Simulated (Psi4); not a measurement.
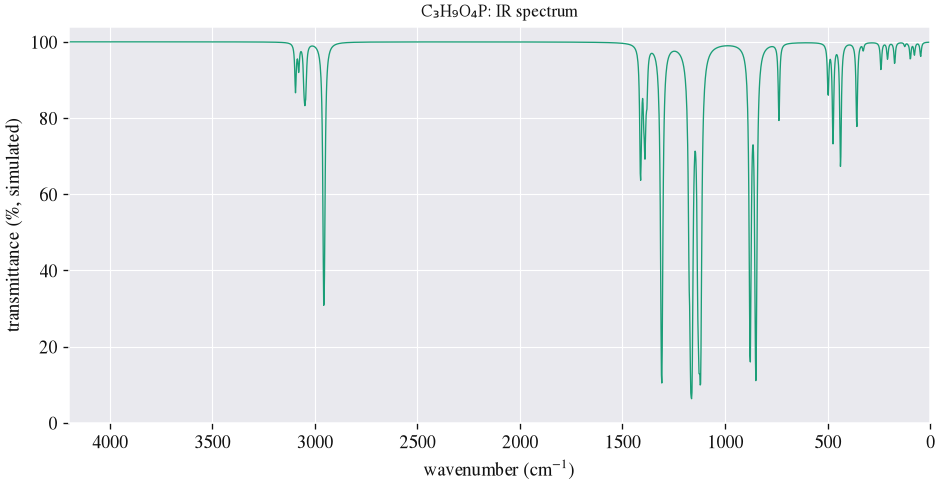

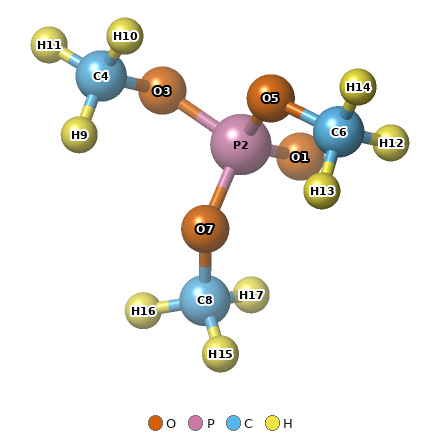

Infrared spectrum of C₃H₉O₄P, SMILES O=P(OC)(OC)OC. Unscaled harmonic wavenumbers and double-harmonic intensities, SVWN-RPA/def2-SVP, Psi4, at a geometry relaxed at this level, isolated molecule. Modes within 2 cm⁻¹ of each other count as one line, with their intensities summed. Lorentzian lines of 8 cm⁻¹ full width. Close modes add up in the curve.

> Which is the highest mode?

3094.1 cm⁻¹ (12.4 km/mol).

> List the modes.

```tsv
cm⁻¹	km/mol
46.4	3.5
76.9	3.0
96.6	4.1
107.9	0.1
124.0 (×2)	0.9
173.1	5.3
207.7	4.1
239.8	7.0
326.2	1.7
357.8	23.2
436.9	36.3
473.6	27.6
497.4	13.3
737.2	20.6
849.8	197.6
877.4	168.5
1119.8	176.1
1126.4 (×2)	112.1
1130.1	24.3
1132.8 (×2)	47.9
1161.9	175.3
1166.8	152.6
1174.9	46.8
1308.9	210.0
1380.8	10.4
1386.6	4.5
1390.6 (×2)	23.8
1396.2	11.3
1408.8	12.2
1412.6 (×3)	32.7
2953.1	40.7
2956.5 (×2)	84.6
3043.5	9.1
3048.7	9.7
3053.1	7.1
3078.5	6.4
3094.1 (×2)	12.4
```

Note: double-zeta basis; one conformer of a flexible molecule.

The Psi4 run behind this (17 atoms in its input) needed 15 min on one thread of AMD EPYC 9R45 (Zen 5). Launch command: `psi4 -i calc.dat -o calc.out -n 1`. The host was shared with other jobs.
